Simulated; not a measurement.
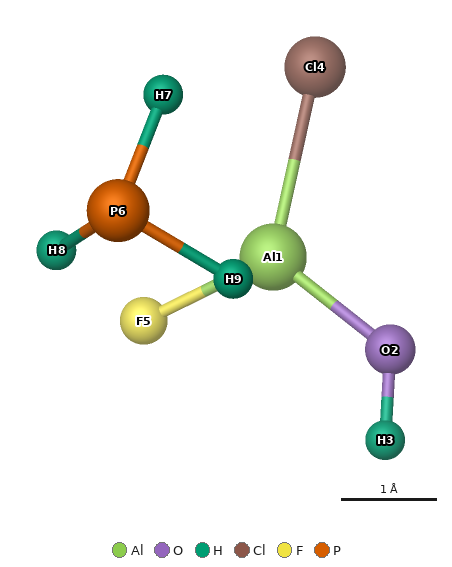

Fig. 1: The starting structure (ball-and-stick view, seen at a tilt; atoms are numbered from 1 in the order of the input). Sticks mark near contacts. Bond lengths as drawn: Al–Cl 2.09 Å, Al–F 1.67 Å, Al–O 1.69 Å, H–O 0.96 Å and H–P 1.43 to 1.44 Å.

## Run report: AlPH4ClOF, nudged elastic band

- system: AlPH4ClOF
- method: RKS r2SCAN/def2-SVP

It belongs to a series of runs on one base structure; here: band between the two ends. Figures and captions count atoms from 1; the log counts them from 0 in places.

Log:
```
Engine: dft, aarch64-unknown-linux-gnu
Functional definition: r2SCAN
  parameter k0 = 0.174
  parameter k1 = 0.065
  parameter a1 = 4.9479
  exchange = r2scan_x(k0 = k0, k1 = k1, a1 = a1)
  correlation = r2scan_c
1118 factors; their error is unknown
mean field evaluation 1: about -33218.5084 eV, gradient 6.4e1 eV
mean field evaluation 2: about -33187.1473 eV, gradient 1.4e2 eV
mean field evaluation 4: about -33225.4726 eV, gradient 1.1e1 eV
mean field evaluation 8: about -33225.6729 eV, gradient 1.7e-1 eV
mean field evaluation 16: about -33225.6243 eV, gradient 5.8e-5 eV
mean field -33225.62434108 eV, -1221.0191733975 hartree, gradient 1.2e-5 eV, S^2 0.000000; 0 other end points of the search recorded, 0 dependent functions left out
the calculation of the forces begins
reference -33225.62435255 eV, -1221.0191738192 hartree; 33, 33 occupied and 69, 69 virtual orbitals, 1118 factors
1118 factors; their error is unknown
mean field evaluation 32: about -33225.8301 eV, gradient 2.4e-4 eV
mean field -33225.83014309 eV, -1221.0267364821 hartree, gradient 2.0e-5 eV, S^2 0.000000; 0 other end points of the search recorded, 0 dependent functions left out
[... from here on the field's lines of each further geometry are left out, up to the last ...]
NEB iter   1: max|band force component| = 1.104e1 eV/Å  barrier→ = 4.0787 eV  barrier← = 4.2845 eV  Δτ_max = 0.1983 Å  (305 SCF iters)
NEB iter   2: max|band force component| = 4.376e0 eV/Å  barrier→ = 2.1227 eV  barrier← = 2.3285 eV  Δτ_max = 0.2000 Å  (309 SCF iters)
NEB iter   3: max|band force component| = 1.989e0 eV/Å  barrier→ = 1.1835 eV  barrier← = 1.3893 eV  Δτ_max = 0.2000 Å  (288 SCF iters)
NEB iter   4: max|band force component| = 1.113e0 eV/Å  barrier→ = 0.9102 eV  barrier← = 1.1160 eV  Δτ_max = 0.2000 Å  (265 SCF iters)
NEB iter   5: max|band force component| = 4.376e-1 eV/Å  barrier→ = 0.7693 eV  barrier← = 0.9751 eV  CI = image 4  Δτ_max = 0.2000 Å  (261 SCF iters)
NEB iter   6: max|band force component| = 2.748e-1 eV/Å  barrier→ = 0.6961 eV  barrier← = 0.9019 eV  CI = image 4  Δτ_max = 0.1736 Å  (260 SCF iters)
NEB iter   7: max|band force component| = 3.691e-1 eV/Å  barrier→ = 0.6758 eV  barrier← = 0.8816 eV  CI = image 4  Δτ_max = 0.0869 Å  (259 SCF iters)
NEB iter   8: max|band force component| = 2.958e-1 eV/Å  barrier→ = 0.6643 eV  barrier← = 0.8701 eV  CI = image 4  Δτ_max = 0.0867 Å  (264 SCF iters)
NEB iter   9: max|band force component| = 1.496e-1 eV/Å  barrier→ = 0.6565 eV  barrier← = 0.8623 eV  CI = image 4  Δτ_max = 0.1729 Å  (263 SCF iters)
NEB iter  10: max|band force component| = 1.088e-1 eV/Å  barrier→ = 0.6516 eV  barrier← = 0.8574 eV  CI = image 4  Δτ_max = 0.1069 Å  (256 SCF iters)
NEB iter  11: max|band force component| = 8.635e-2 eV/Å  barrier→ = 0.6489 eV  barrier← = 0.8548 eV  CI = image 4  Δτ_max = 0.0456 Å  (258 SCF iters)
NEB iter  12: max|band force component| = 7.819e-2 eV/Å  barrier→ = 0.6479 eV  barrier← = 0.8537 eV  CI = image 4  Δτ_max = 0.0322 Å  (268 SCF iters)
NEB iter  13: max|band force component| = 6.901e-2 eV/Å  barrier→ = 0.6475 eV  barrier← = 0.8533 eV  CI = image 4  Δτ_max = 0.0284 Å  (266 SCF iters)
NEB iter  14: max|band force component| = 5.741e-2 eV/Å  barrier→ = 0.6474 eV  barrier← = 0.8532 eV  CI = image 4  Δτ_max = 0.0134 Å  (273 SCF iters)
the calculation of the forces begins
reference -33225.82099623 eV, -1221.0264003410 hartree; 33, 33 occupied and 69, 69 virtual orbitals, 1118 factors
1118 factors; their error is unknown
mean field evaluation 1248: about -33224.9770 eV, gradient 1.5e-3 eV
mean field -33224.97702443 eV, -1220.9953849497 hartree, gradient 8.7e-6 eV, S^2 0.000000; 1 other end points of the search recorded, 0 dependent functions left out
the calculation of the forces begins
reference -33224.97703578 eV, -1220.9953853666 hartree; 33, 33 occupied and 69, 69 virtual orbitals, 1118 factors
NEB iter  15: max|band force component| = 3.580e-2 eV/Å  barrier→ = 0.6473 eV  barrier← = 0.8531 eV  CI = image 4  Δτ_max = 0.0000 Å  (500 SCF iters)
```

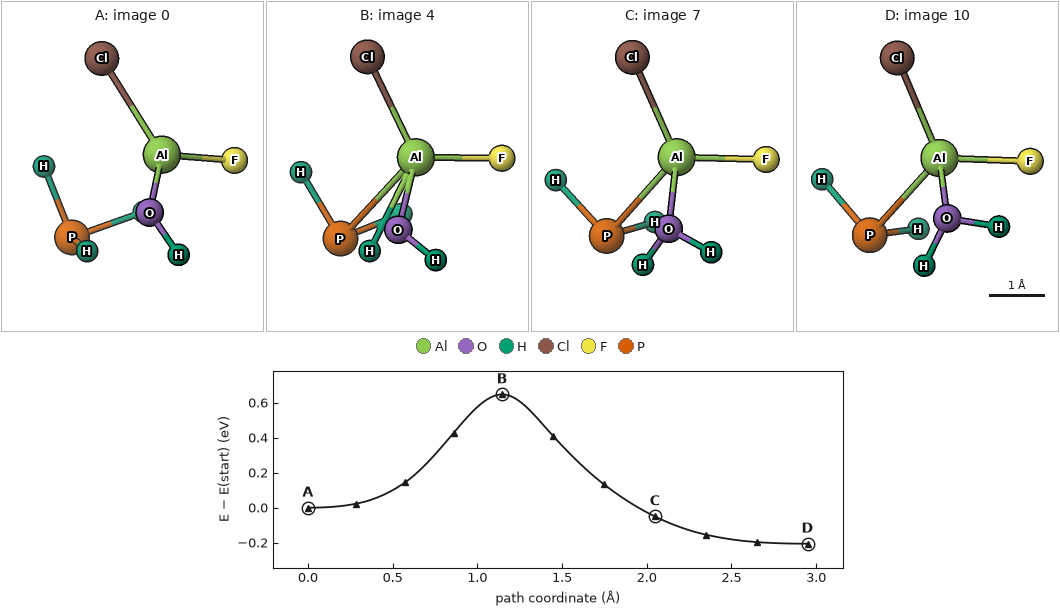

Fig. 2: Images of the last band (counted from 0; ball-and-stick, seen at a tilt) above the energy along the path; the line is a cubic interpolation that uses the forces. The highest image is number 4, 0.647 eV above the start and 0.853 eV above the end (the climbing image); the end lies 0.206 eV below the start. The path is 2.95 Å long. The band converged in 15 iterations.

```
Total energy: -33224.97703578 eV, -1220.9953853666 hartree
Atom 0 at     0.326582     0.381149     0.173657 Å, force    -0.000606    -0.007336     0.006443 eV/Å
Atom 1 at    -0.167326    -0.142108     1.839491 Å, force    -0.002689     0.012438    -0.008672 eV/Å
Atom 2 at    -1.059231    -0.441674     2.071290 Å, force     0.002345    -0.006942     0.001207 eV/Å
Atom 3 at     2.087717    -0.477708    -0.583394 Å, force    -0.001617     0.000393    -0.000841 eV/Å
Atom 4 at    -0.993135     0.508512    -0.839449 Å, force     0.000380     0.000403    -0.000212 eV/Å
Atom 5 at     0.685365     2.626161     1.354972 Å, force     0.002894     0.001631     0.005623 eV/Å
Atom 6 at     1.970264     2.363344     0.797830 Å, force    -0.001620     0.000332     0.000080 eV/Å
Atom 7 at     0.013825     2.900541     0.125993 Å, force     0.000036     0.000673    -0.004610 eV/Å
Atom 8 at     0.078238     1.134383     1.930712 Å, force     0.000878    -0.001591     0.000980 eV/Å
Dipole moment:    -0.283528     0.100411     0.454528 e Å
this run last wrote the band of iteration 15 to [file]
```

The last band as extended XYZ (Å, eV, eV/Å):
```
9
Properties=species:S:1:pos:R:3:forces:R:3 image=0 energy=-33225.62434
Al    0.1736    0.0492    0.2685   -0.0169   0.0036  -0.0275
O    -0.2583   -0.6470    1.7521   -0.0147   0.0109   0.0186
H    -1.1365   -0.6151    2.1422    0.0107  -0.0090  -0.0045
Cl    2.0666   -0.3815   -0.5068    0.0105  -0.0049  -0.0014
F    -0.9787    0.6777   -0.7587    0.0108  -0.0036   0.0119
P     0.7987    2.9531    1.2617   -0.0012  -0.0279  -0.0201
H     1.9364    2.3403    0.6543   -0.0040   0.0070   0.0152
H    -0.0448    2.7286    0.1297   -0.0048   0.0132   0.0104
H     0.3853    1.7472    1.9281    0.0096   0.0109  -0.0026
9
Properties=species:S:1:pos:R:3:forces:R:3 image=1 energy=-33225.60130
Al    0.1986    0.0866    0.2463   -0.0220  -0.0675  -0.0059
O    -0.1975   -0.5361    1.7789   -0.0352  -0.1178  -0.0193
H    -1.0833   -0.5122    2.1523   -0.0167  -0.0305   0.0142
Cl    2.0670   -0.3962   -0.5607    0.0114   0.0284   0.0179
F    -0.9921    0.6146   -0.7919    0.0139   0.0490   0.0186
P     0.7591    2.8847    1.3149    0.0223   0.0608  -0.0266
H     1.9232    2.2998    0.7315   -0.0030   0.0004  -0.0118
H    -0.0268    2.7701    0.1270   -0.0049  -0.0214  -0.0077
H     0.2941    1.6414    1.8730    0.0342   0.0986   0.0206
9
Properties=species:S:1:pos:R:3:forces:R:3 image=2 energy=-33225.48005
Al    0.2385    0.1741    0.2349   -0.0826  -0.2560   0.0545
O    -0.1560   -0.3753    1.8132   -0.0487  -0.3439  -0.0865
H    -1.0635   -0.4777    2.1159   -0.0495  -0.0592   0.0244
Cl    2.0727   -0.4215   -0.5839    0.0091   0.0924   0.0292
F    -1.0020    0.5523   -0.8110    0.0289   0.1085  -0.0016
P     0.7177    2.7916    1.3556    0.0555   0.2460  -0.0038
H     1.9226    2.3043    0.7653   -0.0471  -0.0730   0.0120
H    -0.0288    2.8013    0.1364   -0.0130  -0.1037   0.0295
H     0.2412    1.5034    1.8445    0.1475   0.3889  -0.0578
9
Properties=species:S:1:pos:R:3:forces:R:3 image=3 energy=-33225.19717
Al    0.2825    0.2822    0.2116   -0.1608  -0.3908   0.1379
O    -0.1564   -0.2379    1.8274   -0.0356  -0.4096  -0.1263
H    -1.0551   -0.4621    2.0929   -0.0628  -0.1182  -0.0206
Cl    2.0798   -0.4553   -0.5844    0.0012   0.1090   0.0218
F    -0.9994    0.5183   -0.8281    0.0384   0.1203  -0.0255
P     0.6907    2.6914    1.3667    0.0248   0.2373   0.1290
H     1.9427    2.3316    0.7828   -0.0899  -0.1589   0.0607
H    -0.0130    2.8481    0.1320   -0.0467  -0.1858   0.0767
H     0.1706    1.3363    1.8703    0.3314   0.7967  -0.2537
9
Properties=species:S:1:pos:R:3:forces:R:3 image=4 energy=-33224.97702
Al    0.3266    0.3811    0.1737   -0.0006  -0.0073   0.0064
O    -0.1673   -0.1421    1.8395   -0.0027   0.0124  -0.0087
H    -1.0592   -0.4417    2.0713    0.0023  -0.0069   0.0012
Cl    2.0877   -0.4777   -0.5834   -0.0016   0.0004  -0.0008
F    -0.9931    0.5085   -0.8394    0.0004   0.0004  -0.0002
P     0.6854    2.6262    1.3550    0.0029   0.0016   0.0056
H     1.9703    2.3633    0.7978   -0.0016   0.0003   0.0001
H     0.0138    2.9005    0.1260    0.0000   0.0007  -0.0046
H     0.0782    1.1344    1.9307    0.0009  -0.0016   0.0010
9
Properties=species:S:1:pos:R:3:forces:R:3 image=5 energy=-33225.21437
Al    0.3615    0.4697    0.1378    0.1422   0.3148  -0.1179
O    -0.1719   -0.1153    1.8560    0.0163   0.1180   0.0796
H    -1.0691   -0.4204    2.0687   -0.0040   0.0794   0.0258
Cl    2.0768   -0.5049   -0.5919   -0.0153  -0.0923  -0.0045
F    -1.0019    0.4967   -0.8287   -0.0249  -0.1091   0.0561
P     0.7033    2.5969    1.3080    0.0318  -0.0865  -0.2113
H     2.0102    2.4182    0.7798    0.1205   0.2438  -0.1040
H     0.0505    2.9803    0.1035    0.0951   0.2818  -0.1279
H    -0.0171    0.9313    2.0380   -0.3618  -0.7498   0.4041
9
Properties=species:S:1:pos:R:3:forces:R:3 image=6 energy=-33225.49077
Al    0.3796    0.5057    0.1267    0.0537   0.1152  -0.0494
O    -0.1806   -0.1300    1.8822   -0.0320  -0.0775   0.0159
H    -1.0829   -0.4293    2.0761   -0.0509  -0.0690  -0.0461
Cl    2.0589   -0.5609   -0.5723   -0.0321  -0.0919   0.0144
F    -1.0198    0.4331   -0.7892   -0.0247  -0.1023   0.0681
P     0.7235    2.5930    1.2108    0.0473  -0.0315  -0.1773
H     2.0526    2.5279    0.7138    0.1085   0.2762  -0.0942
H     0.0909    3.0913    0.0388    0.1082   0.3063  -0.0962
H    -0.0799    0.8219    2.1842   -0.1779  -0.3255   0.3648
9
Properties=species:S:1:pos:R:3:forces:R:3 image=7 energy=-33225.67418
Al    0.3850    0.5167    0.1250    0.0221   0.0286  -0.0065
O    -0.1876   -0.1466    1.8954   -0.0255  -0.0439  -0.0015
H    -1.0875   -0.4781    2.0441   -0.0262  -0.0907  -0.0851
Cl    2.0339   -0.6179   -0.5491   -0.0353  -0.0765   0.0283
F    -1.0445    0.3666   -0.7362   -0.0312  -0.0749   0.0609
P     0.7478    2.6117    1.1240    0.0438   0.0156  -0.1033
H     2.0868    2.6516    0.6480    0.0633   0.1881  -0.0646
H     0.1302    3.2128   -0.0081    0.0724   0.2112  -0.0504
H    -0.1217    0.7356    2.3280   -0.0835  -0.1576   0.2223
9
Properties=species:S:1:pos:R:3:forces:R:3 image=8 energy=-33225.77834
Al    0.3855    0.5339    0.1364    0.0054   0.0129   0.0270
O    -0.1790   -0.1662    1.9076   -0.0168   0.0047  -0.0018
H    -1.0737   -0.5364    1.9829   -0.0026  -0.0617  -0.0872
Cl    1.9939   -0.6679   -0.5254   -0.0170  -0.0434   0.0237
F    -1.0798    0.3152   -0.6518   -0.0226  -0.0329   0.0490
P     0.7785    2.6553    1.0481    0.0286   0.0429  -0.0463
H     2.1119    2.7607    0.5606    0.0241   0.0699  -0.0372
H     0.1594    3.3201   -0.0498    0.0265   0.0836  -0.0210
H    -0.1543    0.6378    2.4625   -0.0255  -0.0759   0.0937
9
Properties=species:S:1:pos:R:3:forces:R:3 image=9 energy=-33225.82098
Al    0.3983    0.5630    0.1796   -0.0122   0.0155   0.0225
O    -0.1646   -0.1931    1.9297   -0.0098   0.0275  -0.0141
H    -1.0615   -0.5647    1.8740    0.0037  -0.0164  -0.0302
Cl    1.9651   -0.6896   -0.4908    0.0097  -0.0156   0.0032
F    -1.1055    0.2939   -0.5263    0.0004  -0.0031   0.0275
P     0.8199    2.7184    0.9904    0.0108   0.0097  -0.0093
H     2.1277    2.8293    0.4342    0.0046   0.0119  -0.0184
H     0.1588    3.3625   -0.0976    0.0042   0.0159  -0.0144
H    -0.1959    0.5330    2.5778   -0.0114  -0.0455   0.0332
9
Properties=species:S:1:pos:R:3:forces:R:3 image=10 energy=-33225.83014
Al    0.4253    0.5919    0.2281    0.0062  -0.0046   0.0262
O    -0.1842   -0.2145    1.9393   -0.0072   0.0069   0.0005
H    -1.0933   -0.5279    1.7866    0.0104   0.0036   0.0061
Cl    1.9847   -0.6815   -0.4274   -0.0028   0.0013  -0.0018
F    -1.0905    0.3017   -0.4515   -0.0069  -0.0018  -0.0100
P     0.8780    2.7669    0.9536    0.0047  -0.0049  -0.0229
H     2.1224    2.8615    0.2603   -0.0146   0.0056   0.0056
H     0.1124    3.3485   -0.1042    0.0111   0.0040   0.0090
H    -0.2124    0.4060    2.6863   -0.0010  -0.0100  -0.0127
```

This output came from the following input.

The input:
```yaml
crystal:
  periodic: [false, false, false]
  atoms:
    - { symbol: Al, position_ang: [0.17364, 0.049214, 0.26852] }
    - { symbol: O, position_ang: [-0.258296, -0.646978, 1.752103] }
    - { symbol: H, position_ang: [-1.136528, -0.615134, 2.142184] }
    - { symbol: Cl, position_ang: [2.066649, -0.381503, -0.50679] }
    - { symbol: F, position_ang: [-0.978733, 0.67775, -0.758659] }
    - { symbol: P, position_ang: [0.798707, 2.95308, 1.261658] }
    - { symbol: H, position_ang: [1.936386, 2.340334, 0.65432] }
    - { symbol: H, position_ang: [-0.044833, 2.728613, 0.129709] }
    - { symbol: H, position_ang: [0.385308, 1.747225, 1.928056] }
basis:
  gaussian: { orbitals: def2-SVP }
hamiltonian:
  xc: r2scan
neb:
  order_check: false
  images: 9
  f_tol: 0.05
  max_iterations: 60
  final_atoms:
    - { symbol: Al, position_ang: [0.42525445, 0.59190585, 0.22814922] }
    - { symbol: O, position_ang: [-0.18419152, -0.21454241, 1.93926639] }
    - { symbol: H, position_ang: [-1.09329605, -0.52789208, 1.78655421] }
    - { symbol: Cl, position_ang: [1.98469225, -0.68149758, -0.42735646] }
    - { symbol: F, position_ang: [-1.09046515, 0.30172192, -0.45149068] }
    - { symbol: P, position_ang: [0.87796893, 2.76692626, 0.95356706] }
    - { symbol: H, position_ang: [2.12235249, 2.86148844, 0.2603091] }
    - { symbol: H, position_ang: [0.11238437, 3.34848537, -0.10421678] }
    - { symbol: H, position_ang: [-0.21239978, 0.40600523, 2.68631894] }
  initial_path:
    images:
      - { positions_ang: [[0.17364, 0.049214, 0.26852], [-0.258296, -0.646978, 1.752103], [-1.136528, -0.615134, 2.142184], [2.066649, -0.381503, -0.50679], [-0.978733, 0.67775, -0.758659], [0.798707, 2.95308, 1.261658], [1.936386, 2.340334, 0.65432], [-0.044833, 2.728613, 0.129709], [0.385308, 1.747225, 1.928056]] }
      - { positions_ang: [[0.14458845, 0.04190748, 0.2093423], [-0.21241011, -0.52334238, 1.82197399], [-1.09819391, -0.55678329, 2.19542134], [2.05107783, -0.29548789, -0.62334481], [-1.06535287, 0.54587884, -0.78921791], [0.74651412, 2.83967617, 1.17863128], [1.86436843, 2.33680537, 0.88604328], [0.15360264, 2.82516675, 0.05696941], [0.35810541, 1.63877995, 1.93528211]] }
      - { positions_ang: [[0.11553691, 0.03460096, 0.15016461], [-0.16652422, -0.39970677, 1.89184497], [-1.05985981, -0.49843259, 2.24865868], [2.03550666, -0.20947278, -0.73989962], [-1.15197275, 0.41400769, -0.81977681], [0.69432125, 2.72627235, 1.09560456], [1.79235085, 2.33327674, 1.11776656], [0.35203828, 2.9217205, -0.01577018], [0.33090282, 1.5303349, 1.94250822]] }
      - { positions_ang: [[0.08648536, 0.02729445, 0.09098691], [-0.12063833, -0.27607115, 1.96171596], [-1.02152572, -0.44008188, 2.30189602], [2.0199355, -0.12345767, -0.85645443], [-1.23859262, 0.28213653, -0.85033572], [0.64212837, 2.61286852, 1.01257784], [1.72033328, 2.3297481, 1.34948985], [0.55047392, 3.01827425, -0.08850976], [0.30370024, 1.42188985, 1.94973434]] }
      - { positions_ang: [[0.05743382, 0.01998793, 0.03180922], [-0.07475244, -0.15243554, 2.03158694], [-0.98319162, -0.38173118, 2.35513336], [2.00436433, -0.03744255, -0.97300923], [-1.3252125, 0.15026538, -0.88089463], [0.58993549, 2.4994647, 0.92955112], [1.64831571, 2.32621947, 1.58121313], [0.74890957, 3.114828, -0.16124935], [0.27649765, 1.3134448, 1.95696045]] }
      - { positions_ang: [[0.02838227, 0.01268141, -0.02736848], [-0.02886655, -0.02879992, 2.10145793], [-0.94485753, -0.32338047, 2.4083707], [1.98879316, 0.04857256, -1.08956404], [-1.41183237, 0.01839422, -0.91145354], [0.53774262, 2.38606087, 0.8465244], [1.57629813, 2.32269084, 1.81293641], [0.94734521, 3.21138175, -0.23398894], [0.24929506, 1.20499975, 1.96418656]] }
      - { positions_ang: [[0.10775671, 0.1285263, 0.02373506], [-0.05993155, -0.06594842, 2.06901962], [-0.97454523, -0.36428279, 2.2840074], [1.98797298, -0.09744147, -0.95712253], [-1.34755893, 0.07505976, -0.81946096], [0.60578788, 2.46223395, 0.86793293], [1.685509, 2.43045036, 1.50241095], [0.78035304, 3.23880247, -0.20803451], [0.15695609, 1.04520084, 2.10861304]] }
      - { positions_ang: [[0.18713114, 0.24437119, 0.0748386], [-0.09099654, -0.10309692, 2.03658131], [-1.00423294, -0.40518512, 2.1596441], [1.9871528, -0.2434555, -0.82468101], [-1.28328548, 0.1317253, -0.72746839], [0.67383314, 2.53840703, 0.88934146], [1.79471988, 2.53820988, 1.19188549], [0.61336087, 3.2662232, -0.18208008], [0.06461713, 0.88540194, 2.25303951]] }
      - { positions_ang: [[0.26650558, 0.36021608, 0.12594214], [-0.12206153, -0.14024541, 2.004143], [-1.03392064, -0.44608744, 2.0352808], [1.98633261, -0.38946952, -0.6922395], [-1.21901204, 0.18839084, -0.63547582], [0.74187841, 2.6145801, 0.91075], [1.90393075, 2.6459694, 0.88136002], [0.44636871, 3.29364392, -0.15612564], [-0.02772184, 0.72560304, 2.39746599]] }
      - { positions_ang: [[0.34588002, 0.47606096, 0.17704568], [-0.15312653, -0.17739391, 1.97170469], [-1.06360834, -0.48698976, 1.91091751], [1.98551243, -0.53548355, -0.55979798], [-1.15473859, 0.24505638, -0.54348325], [0.80992367, 2.69075318, 0.93215853], [2.01314162, 2.75372892, 0.57083456], [0.27937654, 3.32106465, -0.13017121], [-0.12006081, 0.56580414, 2.54189247]] }
      - { positions_ang: [[0.42525445, 0.59190585, 0.22814922], [-0.18419152, -0.21454241, 1.93926639], [-1.09329605, -0.52789208, 1.78655421], [1.98469225, -0.68149758, -0.42735646], [-1.09046515, 0.30172192, -0.45149068], [0.87796893, 2.76692626, 0.95356706], [2.12235249, 2.86148844, 0.2603091], [0.11238437, 3.34848537, -0.10421678], [-0.21239978, 0.40600523, 2.68631894]] }
```

Run as:
```bash
dft run input.yaml --threads 4 --pin off --max-ram 5120MiB --backend cpu --events-out ev --progress --plain --runs-dir out
```

Key numbers:

- outcome: converged
- highest image above the start: 0.647 eV
- highest image above the end: 0.853 eV
- hardware: 4 threads of Arm Neoverse V2, 24 GiB of memory available, shared host
- wall time: 4.1 min (CPU time 16 min)
- peak memory: 0.18 GiB

Whether the highest image is a saddle point, and of what order, was not checked.
